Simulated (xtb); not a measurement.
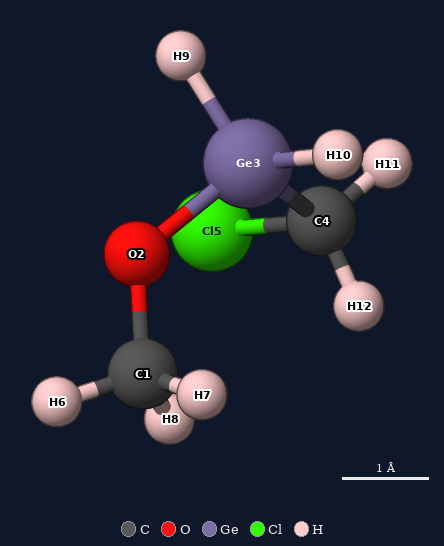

**Figure 1.** The structure (ball-and-stick view, seen at a tilt; atoms are numbered from 1 in the order of the input). Sticks mark near contacts. Bond lengths as drawn: C–Cl 1.78 Å, C–Ge 2.00 Å, C–H 1.09 Å, C–O 1.41 Å, Ge–H 1.49 to 1.52 Å and Ge–O 1.75 Å.

**C₂H₇ClGeO: single-point calculation**

- system: C₂H₇ClGeO
- method: GFN2-xTB (xtb 6.7.1 later snapshot)

The geometry comes from this level: GFN2-xTB.

**Input (coord)**
```
$coord
     -2.368790594480      1.116563577996      2.580874557446  c
     -0.401415623393      2.237171169899      1.167491697055  o
      2.151585473715      0.712502338029     -0.263408924512  ge
      0.945637850024     -2.050088283562     -2.538128952507  c
     -1.108645625534     -0.642525779634     -4.789000636810  cl
     -3.646906858870      2.633673505368      3.140290182119  h
     -1.647897872457      0.184871906772      4.277678542009  h
     -3.420593258185     -0.260442054496      1.456600896862  h
      3.253560366029      2.904509053550     -1.650789153428  h
      3.899657728039     -0.382423875841      1.734220561830  h
      2.468416955770     -2.956022987707     -3.574227992117  h
     -0.124627437919     -3.497788570376     -1.541600777947  h
$end
```

**File detailed.inp**
```
$scc
   guess=goedecker
$end
```

Run as:
```bash
xtb coord -c 0 --input detailed.inp --gfn2 --scc -P 1 > xtb.out
```

**What the program printed**
```
* xtb version 6.7.1
   ID    Z sym.   atoms
    1    6 c      1, 4
    2    8 o      2
    3   32 ge     3
    4   17 cl     5
    5    1 h      6-12

           -------------------------------------------------
          |                Calculation Setup                |
           -------------------------------------------------

          program call               : xtb coord -c 0 --input detailed.inp --gfn2 --scc -P 1
          coordinate file            : coord
          omp threads                :                     1

           -------------------------------------------------
          |                 G F N 2 - x T B                 |
           -------------------------------------------------

      * Hamiltonian:
        H0-scaling (s, p, d)           1.850000    2.230000    2.230000
        zeta-weighting                 0.500000
      * Dispersion:
        s8                             2.700000
        a1                             0.520000
        a2                             5.000000
        s9                             5.000000
      * Repulsion:
        kExp                           1.500000    1.000000
        rExp                           1.000000
      * Coulomb:
        alpha                          2.000000
        third order                    shell-resolved
        anisotropic                    true
        a3                             3.000000
        a5                             4.000000
        cn-shift                       1.200000
        cn-exp                         4.000000
        max-rad                        5.000000

          ...................................................
          :                      SETUP                      :
          :.................................................:
          :  # basis functions                  39          :
          :  # atomic orbitals                  37          :
          :  # shells                           19          :
          :  # electrons                        32          :
          :  max. iterations                   250          :
          :  Hamiltonian                  GFN2-xTB          :
          :  restarted?                      false          :
          :  GBSA solvation                  false          :
          :  PC potential                    false          :
          :  electronic temp.          300.0000000     K    :
          :  accuracy                    1.0000000          :
          :  -> integral cutoff          0.2500000E+02      :
          :  -> integral neglect         0.1000000E-07      :
          :  -> SCF convergence          0.1000000E-05 Eh   :
          :  -> wf. convergence          0.1000000E-03 e    :
          :  Broyden damping             0.4000000          :
          :  net charge                          0          :
          :  unpaired electrons                  0          :
          ...................................................

 iter      E             dE          RMSdq      gap      omega  full diag
   1    -18.3317132 -0.183317E+02  0.553E+00    6.16       0.0  T
   2    -18.3467309 -0.150177E-01  0.694E+00    6.36       1.0  T
   3    -18.4898393 -0.143108E+00  0.421E+00    6.56       1.0  T
   4    -18.4955208 -0.568143E-02  0.110E+00    6.61       1.0  T
   5    -18.5053932 -0.987246E-02  0.307E-01    6.63       1.0  T
   6    -18.5054363 -0.430645E-04  0.206E-01    6.63       1.0  T
   7    -18.5054590 -0.227070E-04  0.406E-02    6.63       1.0  T
   8    -18.5054630 -0.399905E-05  0.284E-02    6.63       1.0  T
   9    -18.5054642 -0.119502E-05  0.218E-02    6.63       1.3  T
  10    -18.5054665 -0.229990E-05  0.735E-03    6.62       3.9  T
  11    -18.5054666 -0.134001E-06  0.323E-03    6.62       8.9  T
  12    -18.5054667 -0.364833E-07  0.151E-03    6.62      19.1  T
  13    -18.5054667 -0.481472E-08  0.827E-04    6.62      34.9  T
  14    -18.5054667 -0.357488E-08  0.247E-04    6.62     116.7  T

   *** convergence criteria satisfied after 14 iterations ***

         #    Occupation            Energy/Eh            Energy/eV
      -------------------------------------------------------------
         1        2.0000           -1.0523772             -28.6366
       ...           ...                  ...                  ...
        10        2.0000           -0.5052932             -13.7497
        11        2.0000           -0.4687427             -12.7551
        12        2.0000           -0.4535015             -12.3404
        13        2.0000           -0.4372540             -11.8983
        14        2.0000           -0.4257499             -11.5852
        15        2.0000           -0.4153255             -11.3016
        16        2.0000           -0.4019286             -10.9370 (HOMO)
        17                         -0.1587555              -4.3200 (LUMO)
        18                         -0.1294632              -3.5229
        19                         -0.1104304              -3.0050
        20                         -0.0755059              -2.0546
        21                         -0.0515226              -1.4020
       ...                                ...                  ...
        37                          1.1612712              31.5998
      -------------------------------------------------------------
                  HL-Gap            0.2431731 Eh            6.6171 eV
             Fermi-level           -0.2803420 Eh           -7.6285 eV

 SCC (total)                   0 d,  0 h,  0 min,  0.007 sec
 SCC setup                      ...        0 min,  0.000 sec (  0.957%)
 Dispersion                     ...        0 min,  0.000 sec (  0.669%)
 classical contributions        ...        0 min,  0.000 sec (  0.112%)
 integral evaluation            ...        0 min,  0.001 sec ( 12.178%)
 iterations                     ...        0 min,  0.004 sec ( 62.599%)
 molecular gradient             ...        0 min,  0.001 sec ( 22.581%)
 printout                       ...        0 min,  0.000 sec (  0.763%)

         :::::::::::::::::::::::::::::::::::::::::::::::::::::
         ::                     SUMMARY                     ::
         :::::::::::::::::::::::::::::::::::::::::::::::::::::
         :: total energy             -18.388306005280 Eh    ::
         :: gradient norm              0.000553733318 Eh/a0 ::
         :: HOMO-LUMO gap              6.617077865060 eV    ::
         ::.................................................::
         :: SCC energy               -18.505449393640 Eh    ::
         :: -> isotropic ES            0.019255373989 Eh    ::
         :: -> anisotropic ES          0.002177843491 Eh    ::
         :: -> anisotropic XC          0.004611411652 Eh    ::
         :: -> dispersion             -0.007404995763 Eh    ::
         :: repulsion energy           0.117143388359 Eh    ::
         :: add. restraining           0.000000000000 Eh    ::
         :: total charge               0.000000000000 e     ::
         :::::::::::::::::::::::::::::::::::::::::::::::::::::

           -------------------------------------------------
          |                Property Printout                |
           -------------------------------------------------

    * Orbital Energies and Occupations

         #    Occupation            Energy/Eh            Energy/eV
      -------------------------------------------------------------
         1        2.0000           -1.0523772             -28.6366
       ...           ...                  ...                  ...
         4        2.0000           -0.6143205             -16.7165
         5        2.0000           -0.5954105             -16.2019
         6        2.0000           -0.5342341             -14.5372
         7        2.0000           -0.5325359             -14.4910
         8        2.0000           -0.5311474             -14.4533
         9        2.0000           -0.5168628             -14.0646
        10        2.0000           -0.5052932             -13.7497
        11        2.0000           -0.4687427             -12.7551
        12        2.0000           -0.4535015             -12.3404
        13        2.0000           -0.4372540             -11.8983
        14        2.0000           -0.4257499             -11.5852
        15        2.0000           -0.4153255             -11.3016
        16        2.0000           -0.4019286             -10.9370 (HOMO)
        17                         -0.1587555              -4.3200 (LUMO)
        18                         -0.1294632              -3.5229
        19                         -0.1104304              -3.0050
        20                         -0.0755059              -2.0546
        21                         -0.0515226              -1.4020
        22                          0.0161445               0.4393
        23                          0.0227575               0.6193
        24                          0.0234724               0.6387
        25                          0.0260871               0.7099
        26                          0.0398064               1.0832
        27                          0.0678449               1.8462
       ...                                ...                  ...
        37                          1.1612712              31.5998
      -------------------------------------------------------------
                  HL-Gap            0.2431731 Eh            6.6171 eV
             Fermi-level           -0.2803420 Eh           -7.6285 eV

     #   Z          covCN         q      C6AA      α(0)
     1   6          3.667     0.047    20.029     6.417
     2   8          1.630    -0.332    19.581     5.973
     3  32          3.708     0.224   167.219    23.217
     4   6          3.619    -0.030    21.597     6.702
     5  17          1.017    -0.178   104.763    15.659
     6   1          0.924     0.054     2.277     2.360
     7   1          0.924     0.034     2.536     2.490
     8   1          0.924     0.038     2.475     2.460
     9   1          0.940     0.024     2.667     2.553
    10   1          0.933    -0.004     3.118     2.761
    11   1          0.925     0.060     2.193     2.316
    12   1          0.925     0.063     2.166     2.301

 Mol. C6AA /au·bohr⁶  :       2257.689640
 Mol. C8AA /au·bohr⁸  :      87591.256440
 Mol. α(0) /au        :         75.209712

Wiberg/Mayer (AO) data.
largest (>0.10) Wiberg bond orders for each atom

 ---------------------------------------------------------------------------
     #   Z sym  total        # sym  WBO       # sym  WBO       # sym  WBO
 ---------------------------------------------------------------------------
     1   6      3.949 --     7      0.984     8      0.982     6      0.980
                             2      0.980
     2   8      2.299 --     3      1.155     1      0.980
     3  32      3.739 --     2      1.155     9      0.822     4      0.821
                            10      0.804
     4   6      3.915 --    11      0.975    12      0.968     5      0.967
                             3      0.821
     5  17      1.071 --     4      0.967
     6   1      0.997 --     1      0.980
     7   1      0.999 --     1      0.984
     8   1      0.999 --     1      0.982
     9   1      0.999 --     3      0.822
    10   1      1.000 --     3      0.804
    11   1      0.996 --     4      0.975
    12   1      0.996 --     4      0.968
 ---------------------------------------------------------------------------

Topologies differ in total number of bonds
Writing topology from bond orders to xtbtopo.mol

molecular dipole:
                 x           y           z       tot (Debye)
 q only:        0.497      -0.543       0.614
   full:        0.279      -0.778       0.560       2.538
molecular quadrupole (traceless):
                xx          xy          yy          xz          yz          zz
 q only:        3.829      -0.333      -0.120      -4.273      -0.239      -3.709
  q+dip:        2.284      -1.143       0.616      -3.997      -0.529      -2.900
   full:        2.799      -0.804      -0.014      -4.739      -0.302      -2.785

           -------------------------------------------------
          | TOTAL ENERGY              -18.388306005280 Eh   |
          | GRADIENT NORM               0.000553733318 Eh/α |
          | HOMO-LUMO GAP               6.617077865060 eV   |
           -------------------------------------------------

------------------------------------------------------------------------
------------------------------------------------------------------------
 total:
 *  cpu-time:     0 d,  0 h,  0 min,  0.013 sec
 * ratio c/w:     0.999 speedup
 SCF:
 *  cpu-time:     0 d,  0 h,  0 min,  0.007 sec
 * ratio c/w:     0.999 speedup
```

**Standard error**
```
normal termination of xtb
```

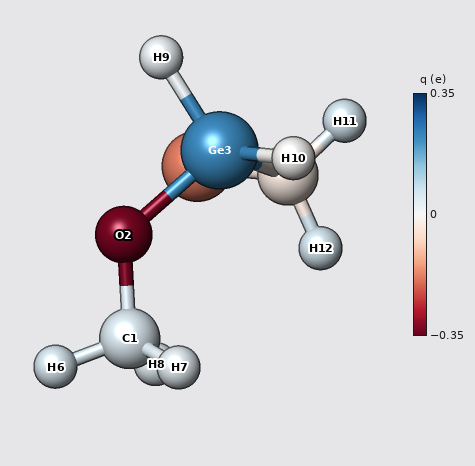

**Figure 2.** Mulliken charges, as the colour of each atom (ball-and-stick view, seen at a tilt; atoms are numbered from 1 in the order of the input). By element: C −0.03 to +0.05, O −0.33, Ge +0.22, Cl −0.18 and H 0.00 to +0.06 e.

**Key numbers**

```tsv
quantity	value
outcome	converged
electrons treated	32
total energy	−18.388306 hartree
dispersion energy	−0.007405 hartree
basis functions	39
HOMO	−10.94 eV
LUMO	−4.32 eV
dipole moment	2.54 D
hardware	1 thread of Arm Neoverse V2, 24 GiB of memory available, shared host
peak memory	0.072 GiB
```
